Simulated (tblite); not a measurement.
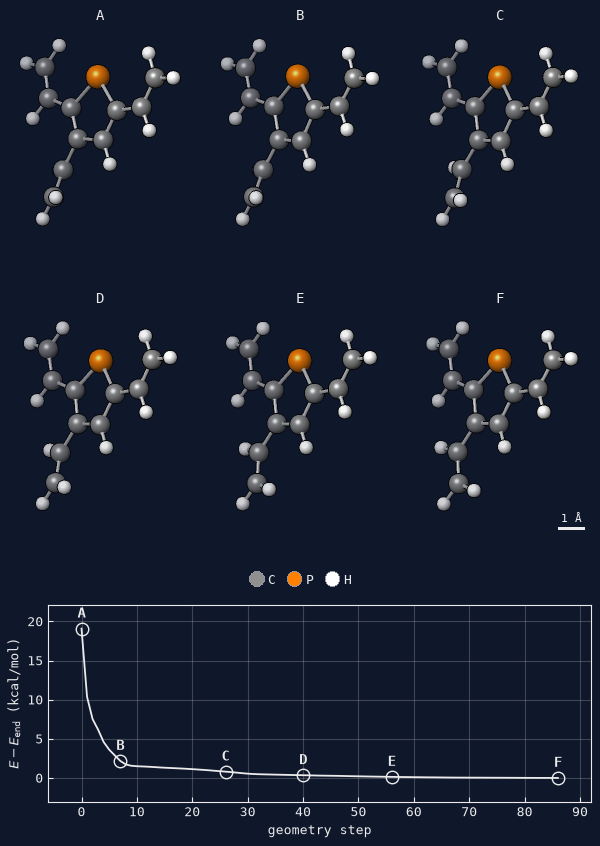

Frames of a relaxation of C10H10P (charge −1), marked on the history of the run. Style: ball-and-stick. Shown from a free direction.

Theory: GFN2-xTB geometry optimisation, gas phase in tblite. 

**Describe the path.**

An H atom moves most after the best rigid fit: 0.88 Å. By element the largest moves are H 0.88 Å, C 0.27 Å, P 0.12 Å. Some distances before and after: C–P 1.909 → 1.756 Å, C–C 1.493 → 1.397 Å, C–P 1.854 → 1.768 Å, C–C 1.359 → 1.426 Å. Bond angles that change, for instance: C–C–P 104.8° → 112.3°, C–C–P 105.5° → 111.5°, C–C–C 116.7° → 111.3°. Among other motions, torsion angles change about C–C by about 35°. Over 86 geometry steps the energy falls by 19.1 kcal/mol. From step 0 to 7: an H atom moves most (0.16 Å), energy −16.9 kcal/mol. From step 7 to 26: an H atom moves most (0.21 Å), energy −1.37 kcal/mol. From step 26 to 40: an H atom moves most (0.22 Å), energy −0.46 kcal/mol. From step 40 to 56: H atoms move most (0.22 Å), energy −0.21 kcal/mol. From step 56 to 86: an H atom moves most (0.23 Å), energy −0.14 kcal/mol.

```
step  E − E(0), kcal/mol
   0                0.00
   1               -8.71
   2              -11.56
   3              -12.92
   4              -14.49
   5              -15.47
   6              -16.19
   7              -16.90
   8              -17.35
   9              -17.52
  10              -17.58
  14              -17.73
  18              -17.87
  22              -18.04
  26              -18.27
  30              -18.53
  34              -18.63
  38              -18.70
  42              -18.76
  46              -18.80
  50              -18.86
  54              -18.91
  58              -18.96
  62              -18.99
  66              -19.02
  70              -19.03
  74              -19.04
  78              -19.06
  82              -19.07
  86              -19.07
```

Cost: the GFN2-xTB geometry optimisation behind this (21 atoms in its input) took 0.69 s of wall time on one thread of Arm Neoverse V2, with a peak memory of 0.18 GiB. The host was shared, so the time is rough.
